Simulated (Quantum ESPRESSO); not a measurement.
# Co: fixed-moment calculation

Co, hexagonal, space group P6₃/mmc (No. 194), a = 2.507 Å and c = 4.070 Å. The total spin moment was held at a series of values (the cell holds 2 atoms), computed with PBE in Quantum ESPRESSO (a plane-wave cutoff of 544 eV and 16 × 16 × 8 k-points). The second plot shows the slope dE/dM, which is the magnetic field needed to hold each moment (1 meV/μB is 17.3 T). Energies count from the state without a moment.

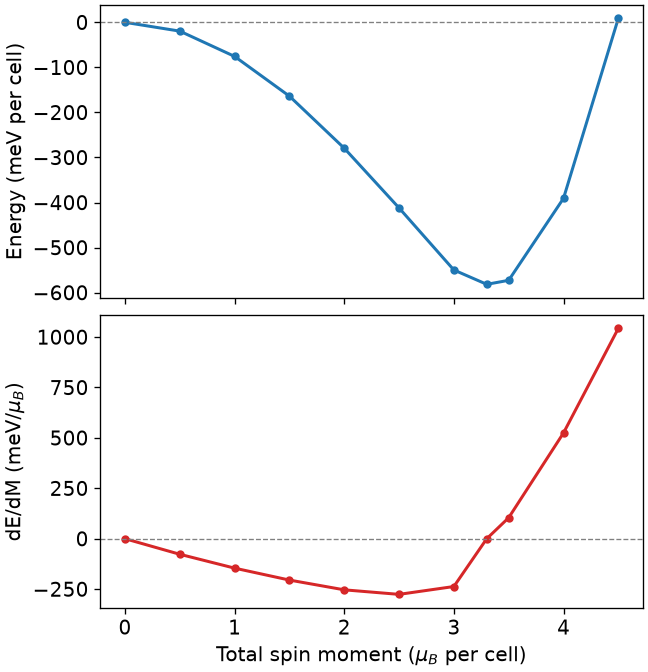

The curve falls from the start: without spin the crystal is unstable towards a moment, as by Stoner's criterion. A run with a free moment settles at 3.30 μB per cell, where the slope vanishes. The lowest point of the curve is 582 meV below the state without spin. Holding 4.50 μB would take about 18000 T, far more than any laboratory magnet gives. The real crystal is a ferromagnet.

Wall times in the study that this comes from, which may hold more runs than are used here (Quantum ESPRESSO's pw.x, SCF, PBE, spin-polarised, Co, 2 atoms, k-mesh 16×16×8, cutoff 544.2 eV): 11 runs, 11 to 14 s each, on 4 MPI ranks of Arm Neoverse V2, shared host.

[This study's Quantum ESPRESSO runs used version 7.5.]
